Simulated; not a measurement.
**CH5F3Si2 (SMILES F[SiH2]C[SiH](F)F): density, localisation and related maps**

```xyz
11

C    -0.3788   -0.3858   -0.9182
F    -1.8530   -2.7464   -0.5142
F     1.3982   -2.5205   -0.4694
F     2.2387   -0.6130   -2.0075
Si   -1.5724   -1.3015    0.1931
Si    0.9315   -1.4874   -1.6264
H    -2.8766   -0.5933    0.3062
H    -0.9806   -1.5390    1.5350
H    -0.9253    0.0993   -1.7465
H     0.1151    0.4179   -0.3414
H     0.5308   -2.2532   -2.8241
```

Geometry: r2SCAN-D4/def2-SVP.

The calculation used an electronic-structure code, isolated molecule in a Gaussian basis; Kohn-Sham density functional theory, functional PBE0.

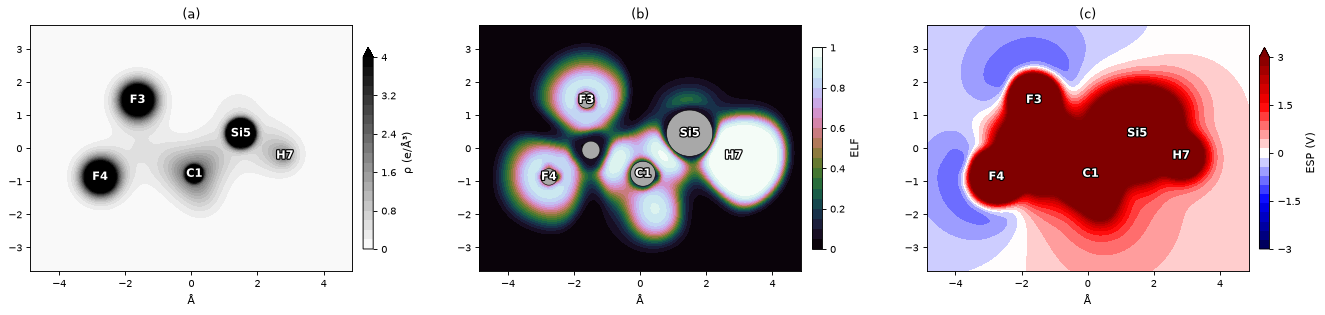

Figure 1. (a) total electron density; (b) ELF; (c) electrostatic potential on the plane of atoms C1, Si5 and H7. Grey discs cover the atomic cores in the ELF map.

> Describe what can be read from this map.

The plane passes through C, F, Si and H nuclei. C–Si (1.87 Å): the density is about 0.95 e/Å³ at the midpoint; the ELF peaks at about 0.95 between the atoms: a shared electron pair. Si–H (1.49 Å): the density is about 0.79 e/Å³ at the midpoint; the ELF climbs to about 1 towards the hydrogen, as it does in any bond to H. The ELF also peaks beside F4 and F3, away from the bonds: lone-pair regions. In this plane, outside the dense part of the molecule, the potential is most negative (−1.0 V) near F3.

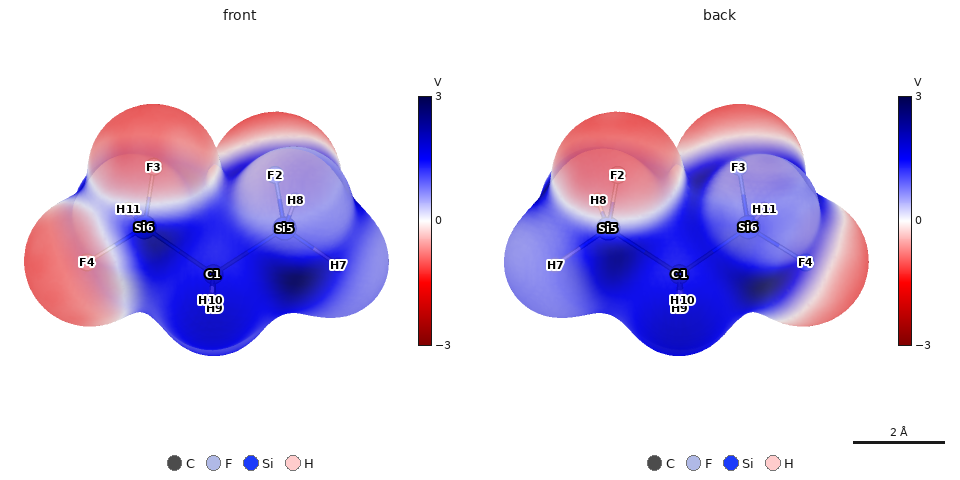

Figure 2. The electrostatic potential painted on the density surface at 0.004 e/bohr³, seen from the front and from behind; red is negative and blue positive.

> Where is the surface potential most negative and most positive?

The most negative region (about −1.0 V) lies over F2, F3 and F4, the most positive (about +2.8 V) over Si5 and Si6.

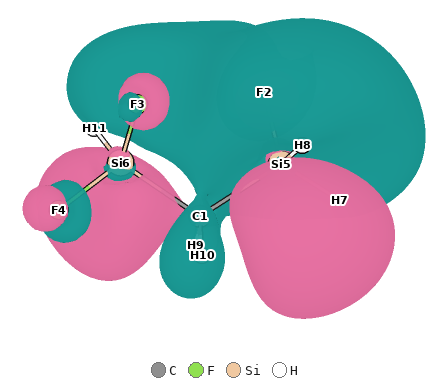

Figure 3. One frontier orbital at ±0.05 Å⁻³ᐟ² (teal and pink are the two phases), seen across its widest extent.

> Which orbital is it: HOMO or LUMO?

The LUMO, at −0.25 eV. Its weight (Hirshfeld) is mainly on Si5 (about 45 %), Si6 (about 15 %), F2 (about 10 %), H7 (about 5 %), C1 (about 5 %) and H8 (about 5 %).

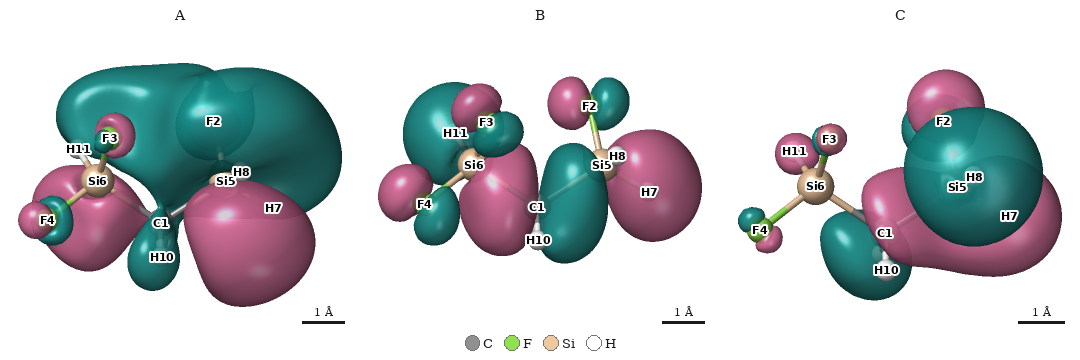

Figure 4. Three frontier orbitals at ±0.05 Å⁻³ᐟ² (teal and pink are the two phases), in no order.

> Which picture is the HOMO−1, the HOMO and the LUMO?

C is the HOMO−1 (−9.79 eV). Its weight (Hirshfeld) is mainly on Si5 (about 30 %), H8 (about 30 %), F2 (about 10 %), H7 (about 10 %) and C1 (about 10 %). B is the HOMO (−9.39 eV). It lies mainly on C1 (about 30 %), Si5 (about 15 %), Si6 (about 15 %), H7 (about 15 %), H11 (about 10 %) and F4 (about 5 %). A is the LUMO (−0.25 eV). It lies mainly on Si5 (about 45 %), Si6 (about 15 %), F2 (about 10 %), H7 (about 5 %), C1 (about 5 %) and H8 (about 5 %).

> What is the HOMO–LUMO gap?

9.14 eV between the orbital energies.

Run time: the run behind this (11 atoms in its input) took 3.9 s of wall time on 2 threads of Intel Xeon 6975P-C (Granite Rapids). Launch command: `dft run input.yaml --threads 2 --pin off --max-ram 4350MiB --events-out events.jsonl --progress --plain --runs-dir runs`. The host was shared with other jobs. The program was a development build.
